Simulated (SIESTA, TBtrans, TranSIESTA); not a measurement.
# Na chain with one bond drawn out by 2.0 Å: electron transport

Wanted: T(E) and the current-voltage curve of Na chain with one bond drawn out by 2.0 Å. The current runs along the third cell vector; the first and last atoms are layers of the leads.

Method: LDA, numerical atomic orbitals (DZP), PseudoDojo norm-conserving files converted to PSML; Green functions with half-infinite leads, in the first sound run; inputs show where later runs differ, in SIESTA 5.4.2, TranSIESTA 5.4.2 and TBtrans 5.4.2.

## Step 1: Starting point

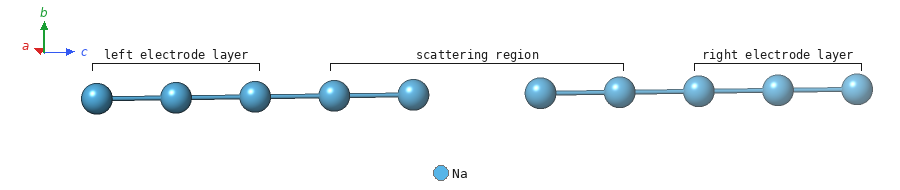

The starting structure, seen from the side, with the c axis across the page (sodium blue).

The cell holds 10 atoms: 10 Na. Its edges and angles: a = 9.000 Å, b = 9.000 Å, c = 35.000 Å, α = 90.0°, β = 90.0°, γ = 90.0°. Regions: left electrode layer, 3 atoms (3 Na); scattering region, 4 atoms (4 Na); right electrode layer, 3 atoms (3 Na). Vacuum lies along a and b. The structure's axis is c.

As a file:

```xyz
10
Lattice="9.0000 0.0000 0.0000 0.0000 9.0000 0.0000 0.0000 0.0000 35.0000" Properties=species:S:1:pos:R:3
Na    4.5000    4.5000    1.6500
Na    4.5000    4.5000    4.9500
Na    4.5000    4.5000    8.2500
Na    4.5000    4.5000   11.5500
Na    4.5000    4.5000   14.8500
Na    4.5000    4.5000   20.1500
Na    4.5000    4.5000   23.4500
Na    4.5000    4.5000   26.7500
Na    4.5000    4.5000   30.0500
Na    4.5000    4.5000   33.3500
```

## Step 2: Bulk run of the lead

The half-infinite leads enter through self-energies, which come from the Hamiltonian of one bulk principal layer. This run also gives the lead's Fermi level, to which the junction is matched.

ELEC.fdf

```
SystemLabel ELEC
NumberOfAtoms 3
NumberOfSpecies 1
%block ChemicalSpeciesLabel
  1 11 Na
%endblock ChemicalSpeciesLabel
LatticeConstant 1.0 Ang
%block LatticeVectors
  9.000000 0.000000 0.000000
  0.000000 9.000000 0.000000
  0.000000 0.000000 9.900000
%endblock LatticeVectors
AtomicCoordinatesFormat Ang
%block AtomicCoordinatesAndAtomicSpecies
  4.500000 4.500000 1.650000 1
  4.500000 4.500000 4.950000 1
  4.500000 4.500000 8.250000 1
%endblock AtomicCoordinatesAndAtomicSpecies
XC.Functional LDA
XC.Authors PW92
PAO.BasisSize DZP
PAO.EnergyShift 0.01 Ry
PAO.SplitNorm 0.15
Mesh.Cutoff 300 Ry
ElectronicTemperature 300 K
Spin non-polarized
MaxSCFIterations 200
SCF.MustConverge true
SCF.DM.Tolerance 0.0001
SCF.H.Tolerance 0.001 eV
SCF.Mixer.Method Pulay
SCF.Mixer.Weight 0.1
SCF.Mixer.History 10
WriteMullikenPop 1
%block kgrid.MonkhorstPack
  1 0 0 0.0
  0 1 0 0.0
  0 0 32 0.0
%endblock kgrid.MonkhorstPack
Diag.ParallelOverK true
TS.HS.Save true
TS.DE.Save true
```

Started as:

```sh
$ OMP_NUM_THREADS=1 mpirun -n 4 siesta ELEC.fdf > main.lead.out
```

The program printed:

```text
[set-up: chosen lines alone; mixer, timer, moment and ruler lines and repeats of a warning are left out throughout]
                           *  WELCOME TO SIESTA  *
reinit: Reading from file ELEC.fdf
reinit: System Label: ELEC
Semicore shell(s) with  8 electrons included in the valence for Na
%block PAO.Basis                 # Define Basis set
# WARNING: This information might be incomplete!
Na                    4                    # Species label, number of l-shells
 n=2   0   1                         # n, l, Nzeta
   2.620
   1.000
 n=3   0   2                         # n, l, Nzeta
   8.738      6.595
   1.000      1.000
 n=2   1   1                         # n, l, Nzeta
   3.009
   1.000
 n=3   1   1                         # n, l, Nzeta
   8.738
   1.000
%endblock PAO.Basis
siesta: System type = bulk
initatomlists: Number of atoms, orbitals, and projectors:      3    27    24
redata: Spin configuration                          = none
redata: Mesh Cutoff                                 =   300.0000 Ry
redata: Max. number of SCF Iter                     =      200
Total number of electrons:    27.000000
siesta: k-grid: Number of k-points = 17
Attempting to read DM from file... Failed...
InitMesh: MESH = 96 x 96 x 108 = 995328
InitMesh: Mesh cutoff (required, used) =   300.000   314.456 Ry
[...]
iscf     Eharris(eV)        E_KS(eV)     FreeEng(eV)     dDmax    Ef(eV) dHmax(eV)
   scf:    1    -3720.697726    -3718.891096    -3718.894884  0.709309 -2.694905  1.734974
   scf:    2    -3718.904092    -3718.897625    -3718.901413  0.008268 -2.712047  1.526004
   scf:    3    -3718.938901    -3718.919761    -3718.923550  0.057599 -2.833919  0.026040
   scf:    4    -3718.919705    -3718.919743    -3718.923533  0.003531 -2.820786  0.085728
   scf:    5    -3718.919852    -3718.919801    -3718.923591  0.003029 -2.811084  0.005563
   scf:    6    -3718.919801    -3718.919801    -3718.923591  0.000168 -2.810425  0.000398
mix: Pulay -- inversion failed, > SVD [rank/size] 3 / 5
   scf:    7    -3718.919801    -3718.919801    -3718.923591  0.000014 -2.810478  0.000004
SCF Convergence by DM+H criterion
max |DM_out - DM_in|         :     0.0000143799
max |H_out - H_in|      (eV) :     0.0000038775
SCF cycle converged after 7 iterations
[...]
siesta: E_KS(eV) =            -3718.9198
[...]
Max    0.000000    constrained
[...]
siesta: Final energy (eV):
siesta:  Band Struct. =    -841.833802
siesta:       Kinetic =    2271.199913
siesta:       Hartree =    2617.323868
siesta:         Edftu =       0.000000
siesta:       Eso     =       0.000000
siesta:    Ext. field =       0.000000
siesta:         Exch. =    -494.043695
siesta:         Corr. =     -47.960744
siesta:     Bulk bias =       0.000000
siesta:   Exch.-corr. =    -542.004439
siesta:  Ion-electron =   -7635.241132
siesta:       Ion-ion =    -430.198012
siesta:       Ekinion =       0.000000
siesta: D3 dispersion =       0.000000
siesta:         Total =   -3718.919801
siesta:         Fermi =      -2.810478
[...]
WARNING: BASIS_ENTHALPY and BASIS_HARRIS_ENTHALPY files are deprecated. They will be removed in future releases.
[...]
Mulliken Atomic Populations:
Atom #   charge [q] valence [e]  Species
     1     0.000000    9.000000  Na
     2    -0.000000    9.000000  Na
     3    -0.000000    9.000000  Na
--------------------
 Total     0.000000
[...]
Job completed
Job completed
```

It took 2.2 s on 4 MPI ranks of Arm Neoverse V2, shared host; peak memory 0.75 GiB.

Numbers from this step:

```
free energy                                    : -3718.9236 eV
Fermi energy                                   : -2.810 eV
orbitals                                       : 27
largest coupling past the next principal layer : 0 eV
```

SIESTA lists orbital radii in bohr. The longest on the lead's atoms, 8.74 bohr, is 4.62 Å, so two such orbitals overlap up to 9.25 Å; the nearest atoms of layers two apart are 13.20 Å apart. The projectors of the pseudopotentials let the Hamiltonian reach a little farther than the overlap.

A principal layer may touch only the next one. The stored Hamiltonian has no element past the next layer.

## Step 3: Self-consistent junction, 0 V

This step: LDA, numerical atomic orbitals (DZP), PseudoDojo norm-conserving files converted to PSML; open system by non-equilibrium Green functions (TranSIESTA 5.4.2).

Now the junction itself. A periodic cycle gives a start, then the density is found from Green functions with open boundaries, summed on a complex contour that starts below the deepest valence shell.

DEV.fdf

```
SystemLabel DEV
NumberOfAtoms 10
NumberOfSpecies 1
%block ChemicalSpeciesLabel
  1 11 Na
%endblock ChemicalSpeciesLabel
LatticeConstant 1.0 Ang
%block LatticeVectors
  9.000000 0.000000 0.000000
  0.000000 9.000000 0.000000
  0.000000 0.000000 35.000000
%endblock LatticeVectors
AtomicCoordinatesFormat Ang
%block AtomicCoordinatesAndAtomicSpecies
  4.500000 4.500000 1.650000 1
  4.500000 4.500000 4.950000 1
  4.500000 4.500000 8.250000 1
  4.500000 4.500000 11.550000 1
  4.500000 4.500000 14.850000 1
  4.500000 4.500000 20.150000 1
  4.500000 4.500000 23.450000 1
  4.500000 4.500000 26.750000 1
  4.500000 4.500000 30.050000 1
  4.500000 4.500000 33.350000 1
%endblock AtomicCoordinatesAndAtomicSpecies
XC.Functional LDA
XC.Authors PW92
PAO.BasisSize DZP
PAO.EnergyShift 0.01 Ry
PAO.SplitNorm 0.15
Mesh.Cutoff 300 Ry
ElectronicTemperature 300 K
Spin non-polarized
MaxSCFIterations 200
SCF.MustConverge true
SCF.DM.Tolerance 0.002
SCF.H.Tolerance 0.03 eV
TS.SCF.DM.Tolerance 0.0001
TS.SCF.H.Tolerance 2.205e-04 Ry
SCF.Mixer.Method Pulay
SCF.Mixer.Weight 0.1
SCF.Mixer.History 10
WriteMullikenPop 1
%block kgrid.MonkhorstPack
  1 0 0 0.0
  0 1 0 0.0
  0 0 5 0.0
%endblock kgrid.MonkhorstPack
%block TS.Elecs
  Left
  Right
%endblock TS.Elecs
%block TS.Elec.Left
  HS ELEC.TSHS
  DM-init bulk
  chemical-potential Left
  semi-inf-direction -A3
  electrode-position 1
  bulk true
  Eta 0.0001 eV
  Out-of-core true
  tbt.Out-of-core false
%endblock TS.Elec.Left
%block TS.Elec.Right
  HS ELEC.TSHS
  DM-init bulk
  chemical-potential Right
  semi-inf-direction +A3
  electrode-position end -1
  bulk true
  Eta 0.0001 eV
  Out-of-core true
  tbt.Out-of-core false
%endblock TS.Elec.Right
%block TS.ChemPots
  Left
  Right
%endblock TS.ChemPots
%block TS.ChemPot.Left
  mu V/2
  contour.eq
    begin
      C-Left
      T-Left
    end
%endblock TS.ChemPot.Left
%block TS.Contour.C-Left
  part circle
  from -80.0 eV + V/2 to -10 kT + V/2
  points 40
  method g-legendre
%endblock TS.Contour.C-Left
%block TS.Contour.T-Left
  part tail
  from prev to inf
  points 10
  method g-fermi
%endblock TS.Contour.T-Left
%block TS.ChemPot.Right
  mu -V/2
  contour.eq
    begin
      C-Right
      T-Right
    end
%endblock TS.ChemPot.Right
%block TS.Contour.C-Right
  part circle
  from -80.0 eV - V/2 to -10 kT - V/2
  points 40
  method g-legendre
%endblock TS.Contour.C-Right
%block TS.Contour.T-Right
  part tail
  from prev to inf
  points 10
  method g-fermi
%endblock TS.Contour.T-Right
TS.Elecs.Neglect.Principal true
TS.Contours.Eq.Pole 2.5 eV
%block TS.Contours.nEq
  neq
%endblock TS.Contours.nEq
%block TS.Contour.nEq.neq
  part line
  from -|V|/2 - 5 kT to |V|/2 + 5 kT
  delta 0.02 eV
  method mid-rule
%endblock TS.Contour.nEq.neq
SaveElectrostaticPotential true
DM.UseSaveDM true
SolutionMethod transiesta
TS.Voltage 0 eV
TS.SCF.dQ.Converge false
TS.Contours.nEq.Eta 0.005 eV
```

Started as:

```sh
$ OMP_NUM_THREADS=1 mpirun -n 4 siesta DEV.fdf > main.scf0.out
```

The program printed:

```text
[set-up: chosen lines alone; mixer, timer, moment and ruler lines and repeats of a warning are left out throughout]
                           *  WELCOME TO SIESTA  *
reinit: Reading from file DEV.fdf
reinit: System Label: DEV
Semicore shell(s) with  8 electrons included in the valence for Na
# WARNING: This information might be incomplete!
siesta: System type = bulk
initatomlists: Number of atoms, orbitals, and projectors:     10    90    80
redata: Spin configuration                          = none
redata: Mesh Cutoff                                 =   300.0000 Ry
redata: Max. number of SCF Iter                     =      200
Total number of electrons:    90.000000
siesta: k-grid: Number of k-points = 3
ts: Voltage                                         =    0.0000 Volts
ts: Electronic temperature                          =  300.000000 K
ts: Solution method                                 =    BTD
ts:           >> Electrodes <<
ts: >> Left
ts:   Semi-infinite direction for electrode         = negative wrt. E3
ts:   Chemical shift                                =    0.000000 eV
ts:   Electronic temperature                        =  300.000000 K
ts:   Bulk H, S in electrode region                 =    T
ts: >> Right
ts:   Semi-infinite direction for electrode         = positive wrt. E3
ts:   Chemical shift                                =    0.000000 eV
ts:   Electronic temperature                        =  300.000000 K
ts:   Bulk H, S in electrode region                 =    T
ts:            >> Residual contour <<
ts:    Number of poles                              =   16
ts:          >> Equilibrium contour <<
 Left principal cell is perfect!
 Right principal cell is perfect!
Attempting to read DM, EDM from TSDE file... Failed...
Attempting to read DM from file... Failed...
transiesta: Initialization run using siesta
InitMesh: MESH = 96 x 96 x 384 = 3538944
InitMesh: Mesh cutoff (required, used) =   300.000   314.456 Ry
[...]
iscf     Eharris(eV)        E_KS(eV)     FreeEng(eV)     dDmax    Ef(eV) dHmax(eV)
   scf:    1   -12401.248615   -12395.642945   -12395.645086  0.777924 -2.639909  4.777565
   scf:    2   -12395.710075   -12395.885001   -12395.887908  0.140512 -2.774005  1.775637
   scf:    3   -12395.966842   -12395.957198   -12395.960465  0.032567 -2.739375  1.796595
   scf:    4   -12396.043790   -12396.021254   -12396.027319  0.059797 -2.812831  1.160636
   scf:    5   -12396.034145   -12396.035327   -12396.042937  0.032379 -2.892299  0.410108
   scf:    6   -12396.005215   -12396.032273   -12396.039342  0.024476 -2.906951  0.584232
   scf:    7   -12396.050059   -12396.046045   -12396.052439  0.027105 -2.889002  0.035872
   scf:    8   -12396.045982   -12396.046048   -12396.052369  0.000955 -2.889094  0.078771
   scf:    9   -12396.046777   -12396.046601   -12396.052605  0.005717 -2.882595  0.009950
   scf:   10   -12396.046333   -12396.046493   -12396.052657  0.002451 -2.880313  0.015004
   scf:   11   -12396.046509   -12396.046503   -12396.052663  0.000407 -2.880153  0.003158
SCF Convergence by DM+H criterion
max |DM_out - DM_in|         :     0.0004071298
max |H_out - H_in|      (eV) :     0.0031576155
SCF cycle converged after 11 iterations
[...]
*  WELCOME TO TRANSIESTA  *
[...]
transiesta: Initializing bulk DM in electrodes.
[...]
transiesta: Charge distribution, target =     90.00000
Total charge                  [Q]  :     89.96602
Device                        [D]  :     35.70049
Left                          [E1] :    26.68175
Left                 / device [C1] :     0.29189
Right                         [E2] :    26.68175
Right                / device [C2] :     0.29189
Other                         [O]  :      0.31825
Excess charge                [dQ]  : -3.39842E-02
ts-q:         D        E1        C1        E2        C2         dQ
ts-q:    35.741    26.682     0.304    26.682     0.304  0.300E-01
[...]
iscf     Eharris(eV)        E_KS(eV)     FreeEng(eV)     dDmax    Ef(eV) dHmax(eV)
ts-scf:    1   -14509.282481   -14508.825846   -14508.825846  0.021696 -2.880153  0.208609
ts-q:    35.697    26.682     0.297    26.682     0.297 -0.269E-01
ts-scf:    2   -14508.310834   -14508.573462   -14508.573462  0.010326 -2.880153  0.128236
ts-q:    35.714    26.682     0.297    26.682     0.297 -0.103E-01
ts-scf:    3   -14508.669575   -14508.620967   -14508.620967  0.005968 -2.880153  0.042683
ts-q:    35.707    26.682     0.296    26.682     0.296 -0.201E-01
ts-scf:    4   -14508.520382   -14508.571253   -14508.571253  0.002066 -2.880153  0.032962
ts-q:    35.711    26.682     0.295    26.682     0.295 -0.181E-01
ts-scf:    5   -14508.572165   -14508.571626   -14508.571626  0.004187 -2.880153  0.010082
ts-q:    35.709    26.682     0.295    26.682     0.295 -0.200E-01
ts-scf:    6   -14508.556904   -14508.564376   -14508.564376  0.000952 -2.880153  0.005698
ts-q:    35.711    26.682     0.296    26.682     0.296 -0.158E-01
ts-scf:    7   -14508.620678   -14508.592324   -14508.592324  0.001635 -2.880153  0.016319
ts-q:    35.709    26.682     0.295    26.682     0.295 -0.191E-01
ts-scf:    8   -14508.545853   -14508.569277   -14508.569277  0.001209 -2.880153  0.001210
ts-q:    35.709    26.682     0.295    26.682     0.295 -0.194E-01
ts-scf:    9   -14508.563858   -14508.566587   -14508.566587  0.000253 -2.880153  0.003741
ts-q:    35.709    26.682     0.295    26.682     0.295 -0.189E-01
ts-scf:   10   -14508.575582   -14508.571056   -14508.571056  0.000301 -2.880153  0.000258
ts-q:    35.709    26.682     0.295    26.682     0.295 -0.188E-01
ts-scf:   11   -14508.571265   -14508.571160   -14508.571160  0.000008 -2.880153  0.000146
SCF Convergence by DM+H criterion
max |DM_out - DM_in|         :     0.0000082473
max |H_out - H_in|      (eV) :     0.0001456913
     Q(TS) - Q(dev)          :    -0.0188457672
SCF cycle converged after 11 iterations
[...]
siesta: E_KS(eV) =           -12396.3147
[...]
Max    0.063817    constrained
[...]
Max    0.063817    constrained
[...]
transiesta: Charge distribution, target =     90.00000
Total charge                  [Q]  :     89.98115
Device                        [D]  :     35.70907
Left                          [E1] :    26.68175
Left                 / device [C1] :     0.29516
Right                         [E2] :    26.68175
Right                / device [C2] :     0.29516
Other                         [O]  :      0.31825
Excess charge                [dQ]  : -1.88458E-02
[...]
siesta: Final energy (eV):
siesta:  Band Struct. =   -2813.865770
siesta:       Kinetic =    7571.159161
siesta:       Hartree =    8746.275693
siesta:         Edftu =       0.000000
siesta:       Eso     =       0.000000
siesta:    Ext. field =       0.000000
siesta:         Exch. =   -1646.576119
siesta:         Corr. =    -159.803104
siesta:     Bulk bias =       0.000000
siesta:   Exch.-corr. =   -1806.379223
siesta:  Ion-electron =  -25503.167212
siesta:       Ion-ion =   -1404.203126
siesta:       Ekinion =       0.000000
siesta: D3 dispersion =       0.000000
siesta:         Total =  -12396.314706
ts:         E-dN  =       0.000000
ts:     Band Stru =   -1126.640033
ts:       Kinetic =    3028.925006
ts:      Ion-elec =  -23073.189511
ts:         Total =  -14508.571160
siesta:         Fermi =      -2.880153
siesta: Atomic forces (eV/Ang):
siesta:      1    0.000000   -0.000000    0.000660
siesta:      2   -0.000000    0.000000    0.011614
siesta:      3   -0.000000    0.000000    0.008216
siesta:      4    0.000000   -0.000000    0.063817
siesta:      5    0.000000   -0.000000    0.028468
siesta:      6   -0.000000    0.000000   -0.028468
siesta:      7    0.000000    0.000000   -0.063817
siesta:      8    0.000000    0.000000   -0.008216
siesta:      9    0.000000   -0.000000   -0.011614
siesta:     10   -0.000000    0.000000   -0.000660
siesta: ----------------------------------------
siesta:    Tot    0.000000   -0.000000   -0.000000
[...]
WARNING: BASIS_ENTHALPY and BASIS_HARRIS_ENTHALPY files are deprecated. They will be removed in future releases.
[...]
Mulliken Atomic Populations:
Atom #   charge [q] valence [e]  Species
     1     0.000000    9.000000  Na
     2    -0.000291    9.000291  Na
     3     0.011832    8.988168  Na
     4    -0.033895    9.033895  Na
     5     0.031777    8.968223  Na
     6     0.031776    8.968224  Na
     7    -0.033895    9.033895  Na
     8     0.011832    8.988168  Na
     9    -0.000291    9.000291  Na
    10    -0.000000    9.000000  Na
--------------------
 Total     0.018846
dhscf: Vacuum level (max, mean) =   -0.034218   -0.105031 eV
[...]
Job completed
Job completed
```

The job ended after 9.8 s (4 MPI ranks; peak memory 1.1 GiB).

This step gave:

* orbitals: 90
* excess charge of the open region: -0.0188 e

The open region is not held to a fixed charge; it ends 0.019 electron under neutrality, which is small.

[end of part 1 of 5]

[Logs are printed without paths, hosts, clocks, repeated set-up lines and the standing remarks that a program may print on its own settings, such as how far it seeks lower states.]

[Hosts, paths, dates, database ids (printed as entryN), source tags and the programs' standing remarks are cut or masked in the printed files.]

[The hand estimate by Mott's formula is printed only where it lies within 25 % of the full integral.]
